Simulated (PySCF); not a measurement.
C2H6O2SSi (SMILES S[SiH]1OCCO1)

```xyz
12

S     2.8980    0.4453    0.8582
Si    1.0096    0.8328   -0.0336
O    -0.2764    0.9271    0.9706
C    -1.2678   -0.0044    0.6387
C    -0.8584   -0.6834   -0.6852
O     0.5148   -0.4885   -0.8613
H     2.9007   -0.8679    0.6770
H     1.0921    2.0375   -0.8351
H    -1.3419   -0.7345    1.4504
H    -2.2220    0.5170    0.5373
H    -1.3888   -0.2254   -1.5254
H    -1.0587   -1.7562   -0.6736
```

Geometry: GFN2-xTB.

Computed with PBE0/pcSseg-1, SCF density, gas phase, non-relativistic in PySCF 2.14.0.

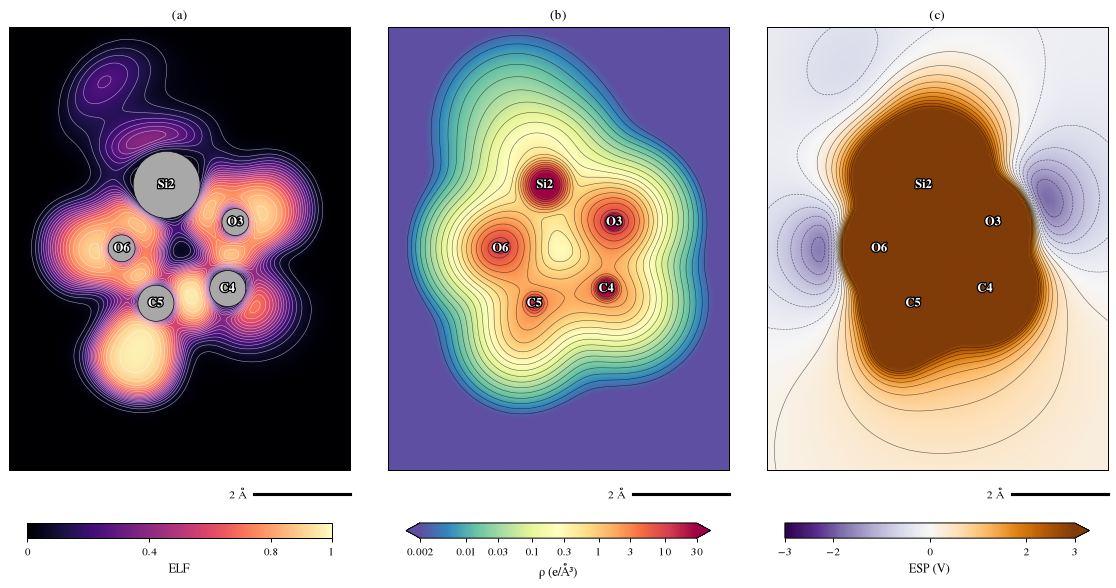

Figure 1. (a) ELF; (b) total electron density; (c) electrostatic potential on the plane of atoms Si2, O3 and C4. Grey discs cover the atomic cores in the ELF map.

Question: Interpret the plot.

Answer: The section cuts through Si, O and C sites. C–O (1.40 Å): the density is about 2.1 e/Å³ at the midpoint, with its minimum of 1.8 e/Å³ about 0.5 Å from C; the ELF peaks at about 0.90 between the atoms, as expected for a polar covalent bond. C–C (1.54 Å): ρ is about 1.7 e/Å³ halfway; the ELF peaks at about 0.95 between the atoms; a shared electron pair. Si–O (1.63 Å): ρ at the midpoint is about 1.2 e/Å³; the ELF peaks at about 0.85 between the atoms (a shared but strongly polarised pair). The ELF also peaks beside O6 and O3, away from the bonds: lone-pair regions. In this plane, outside the dense part of the molecule, the potential is most negative (−1.8 V) near O3.

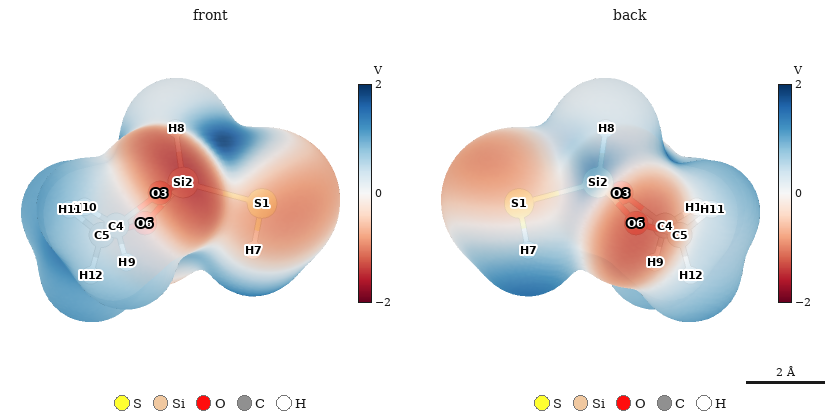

Figure 2. The electrostatic potential painted on the density surface at 0.002 e/bohr³, seen from the front and from behind; red is negative and blue positive.

Question: Describe the electrostatic potential map.

Answer: The most negative region (about −1.4 V) lies over O3, the most positive (about +1.7 V) over Si2. O3 is a likely acceptor of a hydrogen bond.

The PBE0/pcSseg-1 NMR shielding run behind this (12 atoms in its input) took 21 s of wall time on one thread of Intel Xeon Platinum 8375C, with a peak memory of 0.7 GiB. The host was shared with other jobs.
